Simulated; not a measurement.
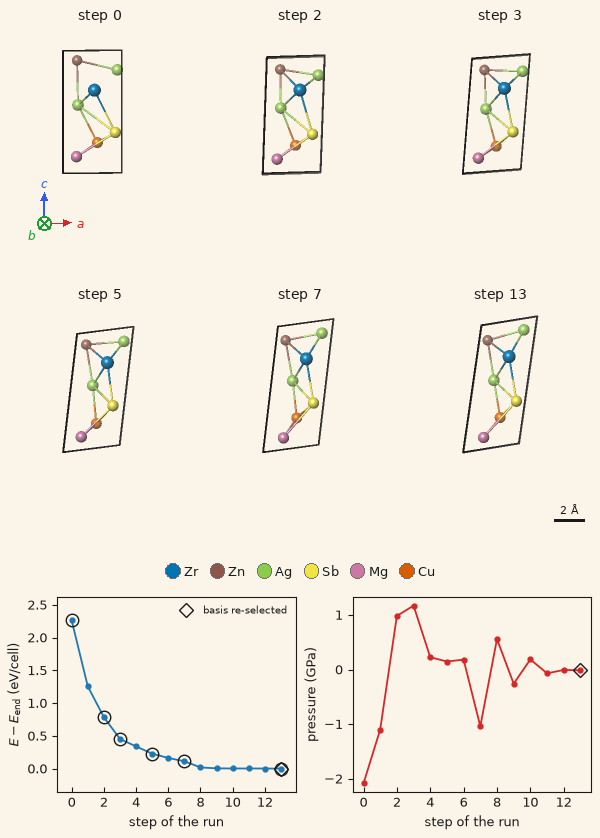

Frames of a relaxation of an interface cell of composition MgZrZnCuAg₂Sb, marked on the history of the run. Style: ball-and-stick. Shown: the cell of the calculation, reduced to other axes, along the b axis. Lengths and directions refer to the drawn axes.

The start is a stack structure.

These are results of DFT, PAW plane waves, r2SCAN, not measurements. (plane-wave cutoff 500 eV; k-point mesh 5 × 5 × 2; occupations fermi dirac; smearing width 0.0343 eV; mesh shifted by (0, 0.5, 0.5); collinear spin; cell and atoms relaxed; force threshold 0.03 eV/Å; at most 60 steps)

Describe the path.

Over 12 accepted moves (13 points after the start) the energy falls by 2.261 eV per cell of the calculation. The largest force component goes from 1.7 to 0.003 eV/Å. Pressure: −2.09 GPa at the start and −0.01 GPa at the end. At 1 point the geometry stayed and the basis and grid were re-selected for the new cell (energy shift of 1.8 meV per cell of the calculation at most each time). An Ag atom moves most relative to the cell: 0.66 Å roughly along [−2 1 1]. By element the largest moves are Ag 0.66 Å, Zn 0.63 Å, Zr 0.48 Å, Mg 0.46 Å, Sb 0.35 Å, Cu 0.16 Å. Cell: a 4.572 → 4.382 Å (−4.2 %), b 4.621 → 4.367 Å (−5.5 %), c 8.300 → 8.693 Å (+4.7 %), α 89.3° → 89.9°, β 89.3° → 74.7°, γ 60.9° → 60.4°. Volume −10.0 %. Among the contacts that change: Ag–Mg 4.405 → 2.952 Å, Ag–Mg 4.289 → 2.931 Å, Ag–Sb 4.192 → 3.025 Å, Ag–Cu 3.637 → 2.694 Å. New bonds form: Ag–Cu (3.64 → 2.69 Å), Zn–Zr (3.48 → 2.88 Å). Bond angles that change, for instance: Zn–Ag–Mg 103.3° → 155.8°, Ag–Zn–Mg 94.8° → 61.7°, Zr–Zn–Ag 125.4° → 158.5°. The run took 17 min on 2 threads of Intel(R) Xeon(R) Platinum 8375C CPU @ 2.90GHz (Ice Lake), with other jobs on the host, peak memory 1.3 GiB. From step 0 to 2: the Zr atom moves most (0.38 Å), volume −8.7 %, energy −1.477 eV per cell of the calculation. From step 2 to 3: Ag and Cu atoms move most (0.18 Å), volume −1.9 %, energy −0.331 eV per cell of the calculation. From step 3 to 5: an Ag atom moves most (0.31 Å), energy −0.224 eV per cell of the calculation. From step 5 to 7: the Cu atom moves most (0.28 Å), volume +2.4 %, energy −0.116 eV per cell of the calculation. From step 7 to 13: the Cu atom moves most (0.16 Å), volume −1.8 %, energy −0.113 eV per cell of the calculation.

| step | E − E(0), meV/atom | largest force component, eV/Å | pressure, GPa | volume, Å³/atom | note |
| --- | --- | --- | --- | --- | --- |
| 0 | 0.00 | 1.6660 | -2.09 | 21.882 |  |
| 1 | -143.73 | 0.6754 | -1.10 | 20.782 |  |
| 2 | -210.94 | 0.3554 | 0.98 | 19.980 |  |
| 3 | -258.28 | 0.2456 | 1.17 | 19.597 |  |
| 4 | -274.69 | 0.3698 | 0.23 | 19.695 |  |
| 5 | -290.32 | 0.2241 | 0.15 | 19.611 |  |
| 6 | -299.83 | 0.2820 | 0.18 | 19.641 |  |
| 7 | -306.91 | 0.3955 | -1.04 | 20.073 |  |
| 8 | -320.45 | 0.1939 | 0.56 | 19.603 |  |
| 9 | -322.41 | 0.0687 | -0.26 | 19.769 |  |
| 10 | -322.72 | 0.0315 | 0.19 | 19.663 |  |
| 11 | -322.75 | 0.0132 | -0.07 | 19.716 |  |
| 12 | -322.77 | 0.0030 | -0.01 | 19.702 |  |
| 13 | -323.02 | 0.0030 | -0.01 | 19.702 | same geometry, new basis |

Limits of the set-up: the k-point mesh is coarse for a cell with partly filled bands.
